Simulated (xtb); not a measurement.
# Property calculation of SnH₂SBrF

- system: SnH₂SBrF, multiplicity 3, SMILES [F][SnH]([SH])[Br]
- method: GFN1-xTB, ALPB solvent chcl3 (xtb 6.7.1)

The geometry was optimised with GFN2-xTB.

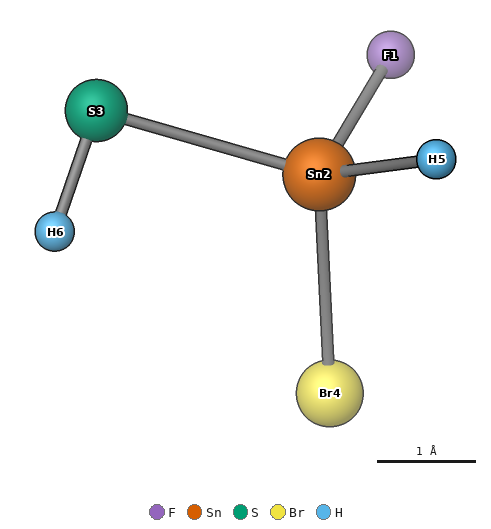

The structure (ball-and-stick view, seen at a tilt; atoms are numbered from 1 in the order of the input). Sticks mark near contacts. Bond lengths as drawn: Br–Sn 2.50 Å, F–Sn 1.97 Å, H–S 1.33 Å, H–Sn 1.75 Å and S–Sn 2.41 Å.

### Key numbers

| quantity | value |
| --- | --- |
| outcome | converged |
| electrons treated | 26 |
| total energy | −16.247724 hartree |
| dispersion energy | −0.002339 hartree |
| solvation energy | −0.015356 hartree |
| basis functions | 38 |
| dipole moment | 6.22 D |
| hardware | 1 thread of Intel Xeon (Granite Rapids), 64 GiB of memory available, shared host |
| peak memory | 0.068 GiB |

### Input file (struc.tmol)
```
$coord
     -2.266688691966     -3.592766205400     -0.260404259973  f
      0.334330345969     -0.937096287941     -0.097698840643  sn
     -1.424683422617      2.666460253631     -2.257051088731  s
      0.825092220534      0.006481760607      4.498511936933  br
      2.952016768323     -2.602152873610     -1.251981352087  h
     -0.340698723009      4.337960805385     -0.718681742456  h
$end
```

### File .CHRG
```
0
```

### File .UHF
```
2
```

Run as:
```bash
xtb struc.tmol --molden --alpb chcl3 bar1M --vfukui --gfn 1 > run.log 2> xtb.err
```

### Output
```
* xtb version 6.7.1
   ID    Z sym.   atoms
    1    9 f      1
    2   50 sn     2
    3   16 s      3
    4   35 br     4
    5    1 h      5, 6

           -------------------------------------------------
          |                Calculation Setup                |
           -------------------------------------------------

          program call               : xtb struc.tmol --molden --alpb chcl3 bar1M --vfukui --gfn 1
          coordinate file            : struc.tmol
          omp threads                :                     1

           -------------------------------------------------
          |                 G F N 1 - x T B                 |
           -------------------------------------------------

      * Hamiltonian:
        H0-scaling (s, p, d)           1.850000    2.250000    2.000000
        zeta-weighting                 0.000000
      * Dispersion:
        s8                             2.400000
        a1                             0.630000
        a2                             5.000000
        s9                             0.000000
      * Repulsion:
        kExp                           1.500000
        rExp                           1.000000
      * Coulomb:
        alpha                          2.000000
        third order                    atomic
        anisotropic                    false
      * Halogen bond correction:
        rad-scale                      1.300000
        damping                        0.440000

      * Solvation model:               ALPB
        Solvent                        chcl3
        Parameter file                 internal GFN1-xTB/ALPB
        Dielectric constant                4.8100E+00
        Reference state                gsolv [1 bar gas/1 M solution]
        Free energy shift                  5.9211E-03 Eh       3.7155E+00 kcal/mol
        Temperature                        2.9815E+02 K
        Density                            1.4900E+00 kg/L
        Solvent mass                       1.1938E+02 g/mol
        Interaction kernel             P16
        Born radius scaling (c1)           1.4984E+00
        Born radii integrator          GBOBC
        Born offset                        0.0000E+00 a0       0.0000E+00 AA
        H-bond correction              false
        Ion screening                  false
        Surface tension                    1.0000E-05 Eh       1.5569E+01 dyn/cm
        Grid points                               230 per atom

          ...................................................
          :                      SETUP                      :
          :.................................................:
          :  # basis functions                  38          :
          :  # atomic orbitals                  35          :
          :  # shells                           15          :
          :  # electrons                        26          :
          :  # halogen bonds                     1          :
          :  max. iterations                   250          :
          :  Hamiltonian                  GFN1-xTB          :
          :  restarted?                      false          :
          :  GBSA solvation                   true          :
          :  PC potential                    false          :
          :  electronic temp.          300.0000000     K    :
          :  accuracy                    1.0000000          :
          :  -> integral cutoff          0.2500000E+02      :
          :  -> integral neglect         0.1000000E-07      :
          :  -> SCF convergence          0.1000000E-05 Eh   :
          :  -> wf. convergence          0.2000000E-04 e    :
          :  Broyden damping             0.4000000          :
          :  net charge                          0          :
          :  unpaired electrons                  2          :
          ...................................................

 iter      E             dE          RMSdq      gap      omega  full diag
   1    -15.9241972 -0.159242E+02  0.601E+00    2.40       0.0  T
   2    -15.7669872  0.157210E+00  0.642E+00    1.93       1.0  T
   3    -16.2055249 -0.438538E+00  0.292E+00    3.48       1.0  T
   4    -16.1476505  0.578744E-01  0.361E+00    3.50       1.0  T
   5    -16.1785855 -0.309350E-01  0.295E+00    3.39       1.0  T
   6    -16.2666015 -0.880160E-01  0.553E-01    3.51       1.0  T
   7    -16.2312390  0.353625E-01  0.182E+00    3.49       1.0  T
   8    -16.2031563  0.280827E-01  0.249E+00    3.52       1.0  T
   9    -16.2451935 -0.420372E-01  0.143E+00    3.50       1.0  T
  10    -16.2693191 -0.241256E-01  0.535E-02    3.51       1.0  T
  11    -16.2680058  0.131332E-02  0.340E-01    3.51       1.0  T
  12    -16.2683553 -0.349484E-03  0.295E-01    3.51       1.0  T
  13    -16.2692581 -0.902826E-03  0.840E-02    3.51       1.0  T
  14    -16.2693032 -0.450751E-04  0.568E-02    3.51       1.0  T
  15    -16.2693390 -0.358612E-04  0.798E-03    3.51       5.1  T
  16    -16.2693374  0.165587E-05  0.145E-02    3.51       2.8  T
  17    -16.2693398 -0.238971E-05  0.883E-04    3.51      46.2  T
  18    -16.2693398 -0.890320E-08  0.927E-06    3.51    4402.1  T
  19    -16.2693398  0.106581E-12  0.102E-05    3.51    3984.4  T

   *** convergence criteria satisfied after 19 iterations ***

         #    Occupation            Energy/Eh            Energy/eV
      -------------------------------------------------------------
         1        2.0000           -0.9463219             -25.7507
       ...           ...                  ...                  ...
         8        2.0000           -0.4942703             -13.4498
         9        2.0000           -0.4782927             -13.0150
        10        2.0000           -0.4757280             -12.9452
        11        1.9834           -0.4600263             -12.5180
        12        1.6503           -0.4567397             -12.4285
        13        1.3663           -0.4556298             -12.3983
        14        1.0000           -0.3281976              -8.9307 (HOMO)
        15                         -0.1992516              -5.4219 (LUMO)
        16                         -0.1931232              -5.2551
        17                         -0.1712754              -4.6606
        18                         -0.1485206              -4.0415
        19                         -0.1142966              -3.1102
       ...                                ...                  ...
        35                          0.9580019              26.0686
      -------------------------------------------------------------
                  HL-Gap            0.1289459 Eh            3.5088 eV
             Fermi-level           -0.3599375 Eh           -9.7944 eV

 transition dipole moment (au) for excitation:          13          14
     X       Y       Z
  -0.4387   0.3330   0.6736  total (au/Debye):    0.870   2.212
 dE (eV)             :    3.468
 oscillator strength :  0.90952E-01

 SCC (total)                   0 d,  0 h,  0 min,  0.008 sec
 SCC setup                      ...        0 min,  0.000 sec (  1.587%)
 Dispersion                     ...        0 min,  0.000 sec (  0.200%)
 classical contributions        ...        0 min,  0.000 sec (  0.095%)
 integral evaluation            ...        0 min,  0.001 sec ( 16.643%)
 iterations                     ...        0 min,  0.003 sec ( 32.349%)
 molecular gradient             ...        0 min,  0.002 sec ( 25.590%)
 printout                       ...        0 min,  0.002 sec ( 23.473%)

         :::::::::::::::::::::::::::::::::::::::::::::::::::::
         ::                     SUMMARY                     ::
         :::::::::::::::::::::::::::::::::::::::::::::::::::::
         :: total energy             -16.247724326426 Eh    ::
         :: total w/o Gsasa/hb       -16.243885734497 Eh    ::
         :: gradient norm              0.079041364010 Eh/a0 ::
         :: HOMO-LUMO gap              3.508797224454 eV    ::
         ::.................................................::
         :: SCC energy               -16.269339778622 Eh    ::
         :: -> electrostatic           0.047520187839 Eh    ::
         :: -> Gsolv                  -0.015356129626 Eh    ::
         ::    -> Gelec               -0.011517537697 Eh    ::
         ::    -> Gsasa               -0.009759691015 Eh    ::
         ::    -> Ghb                  0.000000000000 Eh    ::
         ::    -> Gshift               0.005921099086 Eh    ::
         :: repulsion energy           0.023954636933 Eh    ::
         :: dispersion energy         -0.002339184089 Eh    ::
         :: halogen bond corr.        -0.000000000648 Eh    ::
         :: add. restraining           0.000000000000 Eh    ::
         :: total charge               0.000000000007 e     ::
         :::::::::::::::::::::::::::::::::::::::::::::::::::::

Fukui index Calculation

Run single point for reduced species

 iter      E             dE          RMSdq      gap      omega  full diag
   1    -16.6401755 -0.166402E+02  0.259E+00    3.51       0.0  T
   2    -16.6596696 -0.194941E-01  0.108E+00    3.21       1.0  T
   3    -16.6613212 -0.165162E-02  0.685E-01    3.36       1.0  T
   4    -16.6617580 -0.436772E-03  0.309E-01    3.33       1.0  T
   5    -16.6621145 -0.356509E-03  0.692E-02    3.34       1.0  T
   6    -16.6621333 -0.188376E-04  0.305E-02    3.32       1.3  T
   7    -16.6621334 -0.794197E-07  0.117E-02    3.33       3.5  T
   8    -16.6621338 -0.419611E-06  0.398E-03    3.32      10.2  T
   9    -16.6621339 -0.592470E-07  0.263E-04    3.32     155.4  T
  10    -16.6621339 -0.177348E-09  0.632E-05    3.32     645.5  T
  11    -16.6621339 -0.197247E-10  0.338E-06    3.32   12065.5  T
     SCC iter.                  ...        0 min,  0.002 sec
     gradient                   ...        0 min,  0.002 sec

Run single point for oxidized species

 iter      E             dE          RMSdq      gap      omega  full diag
   1    -15.8801204 -0.158801E+02  0.171E+00    3.47       0.0  T
   2    -15.8590380  0.210824E-01  0.202E+00    3.49       1.0  T
   3    -15.7672971  0.917409E-01  0.331E+00    3.43       1.0  T
   4    -15.8154758 -0.481787E-01  0.260E+00    3.22       1.0  T
   5    -15.8615066 -0.460308E-01  0.152E+00    3.45       1.0  T
   6    -15.8753562 -0.138496E-01  0.111E+00    3.51       1.0  T
   7    -15.8824957 -0.713947E-02  0.693E-01    3.46       1.0  T
   8    -15.8620828  0.204129E-01  0.152E+00    3.50       1.0  T
   9    -15.8869400 -0.248572E-01  0.320E-01    3.48       1.0  T
  10    -15.8876702 -0.730126E-03  0.201E-01    3.49       1.0  T
  11    -15.8881389 -0.468695E-03  0.121E-02    3.48       3.4  T
  12    -15.8880886  0.502933E-04  0.663E-02    3.48       1.0  T
  13    -15.8881401 -0.515620E-04  0.378E-03    3.48      10.8  T
  14    -15.8881402 -0.120233E-06  0.191E-03    3.48      21.4  T
  15    -15.8881403 -0.378477E-07  0.469E-04    3.48      87.0  T
  16    -15.8881403 -0.188801E-08  0.211E-04    3.48     193.9  T
  17    -15.8881403 -0.499755E-09  0.175E-05    3.48    2338.8  T
  18    -15.8881403 -0.262368E-11  0.895E-06    3.48    4561.0  T
     SCC iter.                  ...        0 min,  0.002 sec
     gradient                   ...        0 min,  0.002 sec

Fukui functions:
     #        f(+)     f(-)     f(0)
     1f       0.097    0.140    0.119
     2sn      0.158    0.157    0.158
     3s       0.283    0.162    0.222
     4br      0.195    0.155    0.175
     5h       0.163    0.290    0.226
     6h       0.104    0.097    0.100
           -------------------------------------------------
          |                Property Printout                |
           -------------------------------------------------

    * Orbital Energies and Occupations

         #    Occupation            Energy/Eh            Energy/eV
      -------------------------------------------------------------
         1        2.0000           -0.9463219             -25.7507
         2        2.0000           -0.8917653             -24.2662
         3        2.0000           -0.7588533             -20.6494
         4        2.0000           -0.7188529             -19.5610
         5        2.0000           -0.5574208             -15.1682
         6        2.0000           -0.5009175             -13.6307
         7        2.0000           -0.4963347             -13.5060
         8        2.0000           -0.4942703             -13.4498
         9        2.0000           -0.4782927             -13.0150
        10        2.0000           -0.4757280             -12.9452
        11        1.9834           -0.4600263             -12.5180
        12        1.6503           -0.4567397             -12.4285
        13        1.3663           -0.4556298             -12.3983
        14        1.0000           -0.3281976              -8.9307 (HOMO)
        15                         -0.1992516              -5.4219 (LUMO)
        16                         -0.1931232              -5.2551
        17                         -0.1712754              -4.6606
        18                         -0.1485206              -4.0415
        19                         -0.1142966              -3.1102
        20                         -0.1108862              -3.0174
        21                         -0.1013643              -2.7583
        22                         -0.0898497              -2.4449
        23                         -0.0798970              -2.1741
        24                         -0.0779405              -2.1209
        25                         -0.0726784              -1.9777
       ...                                ...                  ...
        35                          0.9580019              26.0686
      -------------------------------------------------------------
                  HL-Gap            0.1289459 Eh            3.5088 eV
             Fermi-level           -0.3599375 Eh           -9.7944 eV

  Mulliken/CM5 charges         n(s)   n(p)   n(d)
     1f    -0.42475 -0.45126   1.851  5.574  0.000
     2sn    0.35584  0.34587   1.964  1.340  0.341
     3s    -0.06787 -0.15338   1.962  4.087  0.019
     4br   -0.05121 -0.04137   1.976  5.016  0.059
     5h     0.00899  0.05152   0.991  0.000  0.000
     6h     0.17901  0.24862   0.821  0.000  0.000

Wiberg/Mayer (AO) data.
largest (>0.10) Wiberg bond orders for each atom

 ---------------------------------------------------------------------------
     #   Z sym  total        # sym  WBO       # sym  WBO       # sym  WBO
 ---------------------------------------------------------------------------
     1   9 f    0.972 --     2 sn   0.794
     2  50 sn   2.682 --     1 f    0.794     4 br   0.707     5 h    0.595
                             3 s    0.576
     3  16 s    1.884 --     6 h    0.963     2 sn   0.576     4 br   0.163
                             5 h    0.120
     4  35 br   1.055 --     2 sn   0.707     3 s    0.163     5 h    0.109
     5   1 h    0.867 --     2 sn   0.595     3 s    0.120     4 br   0.109
     6   1 h    0.983 --     3 s    0.963
 ---------------------------------------------------------------------------

Topologies differ in total number of bonds
Writing topology from bond orders to xtbtopo.mol

MOs/occ written to file <molden.input>

 dipole moment from electron density (au)
     X       Y       Z
   1.2955   1.9673  -0.6572  total (Debye):    6.216

           -------------------------------------------------
          | TOTAL ENERGY              -16.247724326426 Eh   |
          | GRADIENT NORM               0.079041364010 Eh/α |
          | HOMO-LUMO GAP               3.508797224454 eV   |
           -------------------------------------------------

------------------------------------------------------------------------
------------------------------------------------------------------------
 total:
 *  cpu-time:     0 d,  0 h,  0 min,  0.024 sec
 * ratio c/w:     1.000 speedup
 SCF:
 *  cpu-time:     0 d,  0 h,  0 min,  0.008 sec
 * ratio c/w:     1.000 speedup
```

### Standard error
```
normal termination of xtb
```

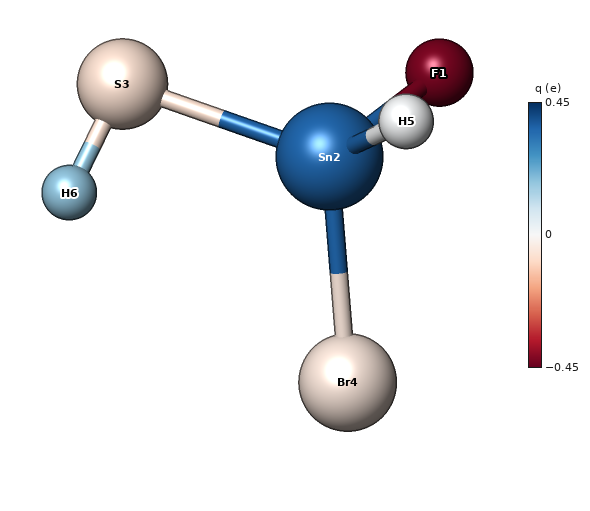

Mulliken charges, as the colour of each atom (ball-and-stick view, seen at a tilt; atoms are numbered from 1 in the order of the input). By element: F −0.42, Sn +0.36, S −0.07, Br −0.05 and H +0.01 to +0.18 e.
